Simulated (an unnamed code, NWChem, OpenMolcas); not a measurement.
**Errors in the atomisation enthalpy at 298 K**

6 molecules holding an element from Na to Cl; the atomisation enthalpy at 298 K in kJ/mol, computed less measured. Shapes, held fixed at every level: PBE0-D4/def2-TZVP. Flexible molecules stand in one conformer, not always the lowest. Thermal terms are harmonic and unscaled (PBE0-D4/def2-TZVP, wPBEh/def2-SV(P)); the spin-orbit lowering of the free atoms is taken from their spectra. Programs: unnamed code, NWChem 7.3.0, OpenMolcas 26.06. A level may come from different programs for different species; with the same settings they agree closely. Measured values: CRC Handbook of Chemistry and Physics, NIST-JANAF tables.

Levels: A = HF/6-31G* (spherical functions); B = B3LYP/6-31G* (spherical functions); C = MP2/6-31G* (spherical functions); D = CCSD/6-31G* (spherical functions).

```csv
molecule,from tabulated heats,A,B,C,D
H2S (hydrogen sulfide),733,-257,-32,-141,-129
C2HClF2 (SMILES FC(F)=CCl),2247,-747,+24,-55,-184
C3H7Cl (1-chloropropane),3930,-1014,-23,-321,-378
C4H8S2 (SMILES C1CSCSC1),5175,-1508,-94,-444,-559
C4H9Cl (1-chlorobutane),5105,-1311,-30,-411,-486
C4H10S (1-butanethiol),5412,-1427,-41,-478,-543
```

Sum up the errors.


| level | kind | mean error | mean absolute error | worst case |
| --- | --- | --- | --- | --- |
| HF/6-31G* (spherical functions) | Hartree–Fock | -1044.0 | 1044.0 | C4H8S2 |
| B3LYP/6-31G* (spherical functions) | global hybrid | -32.7 | 40.7 | C4H8S2 |
| MP2/6-31G* (spherical functions) | perturbation theory | -308.3 | 308.3 | C4H10S |
| CCSD/6-31G* (spherical functions) | coupled cluster or CI | -379.8 | 379.8 | C4H8S2 |

On this set B3LYP/6-31G* (spherical functions) has the smallest mean absolute error and HF/6-31G* (spherical functions) the largest. HF/6-31G* (spherical functions) is too low in 6 of 6; B3LYP/6-31G* (spherical functions) is too low in 5 of 6; MP2/6-31G* (spherical functions) is too low in 6 of 6; CCSD/6-31G* (spherical functions) is too low in 6 of 6. The heats of C3H7Cl (1-chloropropane), C4H9Cl (1-chlorobutane) come from older tables and can be uncertain by 10 kJ/mol or more. Heats of the atoms come from ATcT where it has them. The tabulated value of C2HClF2 is in doubt (older tables, estimates, or at odds with other calculations) and kept here. Over the 5 molecules whose values aren't doubted the mean absolute errors are A 1103.4; B 44.0; C 359.0; D 419.0. A functional in a double-zeta set wins here by errors that cancel. For HF/6-31G* (spherical functions) and MP2/6-31G* (spherical functions) and CCSD/6-31G* (spherical functions) the error tends to grow with the atomisation enthalpy. Hartree–Fock lacks correlation and underbinds. Correlated wave functions converge slowly with the basis. CCSD also lacks the triples, which bind further. The set is small.

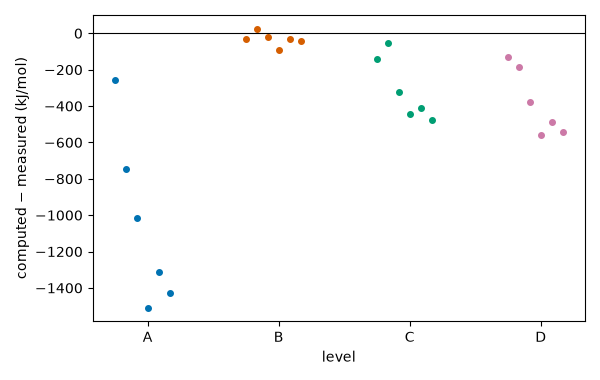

Errors of each level, one point a molecule.

Cost: PBE0-D4/def2-TZVP vibrational analysis in the unnamed code (5 runs, 3 to 15 atoms), 2.9 s to 4.7 min each on 2 to 4 threads. Some hosts were shared, so the times are rough. The unnamed code was a development build.
